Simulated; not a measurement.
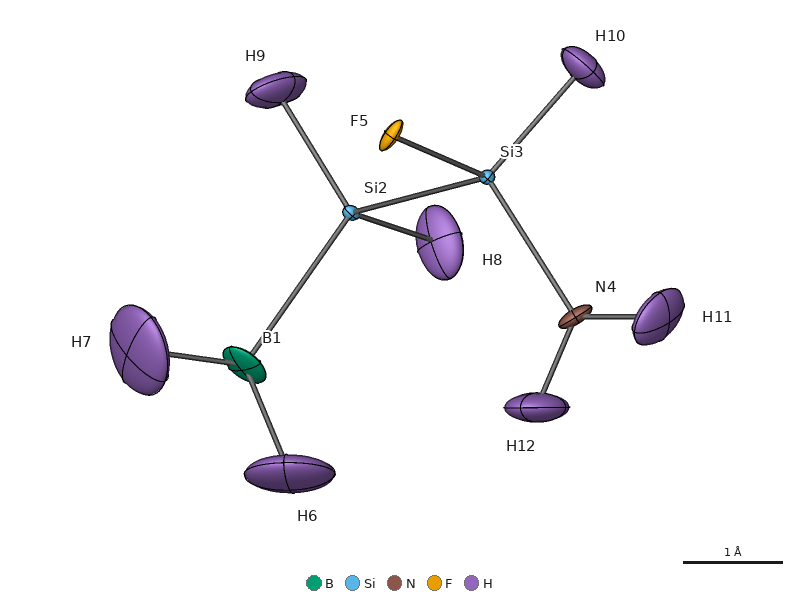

Displacement ellipsoids at the 50 % level, from the internal vibrations of the free molecule (harmonic, no overall translation or rotation; no half-axis is drawn under 0.075 Å). Vibrations computed with RKS PBE0-D4/def2-TZVP. Temperature: 100 K.

Question: Which atom has the largest mean-square displacement?

Answer: H7, with U_eq = 0.0687 Å².

Question: Does H7 move more along its bond or across it?

Answer: Across it: the root-mean-square amplitude is 0.166 Å along the bond and up to 0.331 Å across, since bending and torsion are softer than stretching.

List U_eq and the three principal root-mean-square amplitudes for each kind of atom.

| atom | U_eq (Å²) | rms amplitudes (Å) |
| --- | --- | --- |
| B1 | 0.0171 | 0.041, 0.140, 0.174 |
| Si2 | 0.0022 | 0.030, 0.043, 0.062 |
| Si3 | 0.0011 | 0.028, 0.033, 0.036 |
| N4 | 0.0071 | 0.039, 0.068, 0.123 |
| F5 | 0.0063 | 0.034, 0.058, 0.120 |
| H6 | 0.0652 | 0.109, 0.296, 0.310 |
| H7 | 0.0687 | 0.108, 0.291, 0.331 |
| H8 | 0.0348 | 0.096, 0.176, 0.253 |
| H9 | 0.0356 | 0.095, 0.176, 0.258 |
| H10 | 0.0233 | 0.092, 0.166, 0.184 |
| H11 | 0.0349 | 0.094, 0.189, 0.245 |
| H12 | 0.0387 | 0.096, 0.207, 0.253 |

Time and hardware: the PBE0-D4/def2-TZVP vibrational analysis behind this (12 atoms in its input) took 4.3 min (wall time) on 4 threads of Intel Xeon Platinum 8488C. Command: `dft run in.yaml --threads 4 --pin off --events-out ev --progress --plain --max-ram 10444MiB`. The host was shared, and the program was a development build.
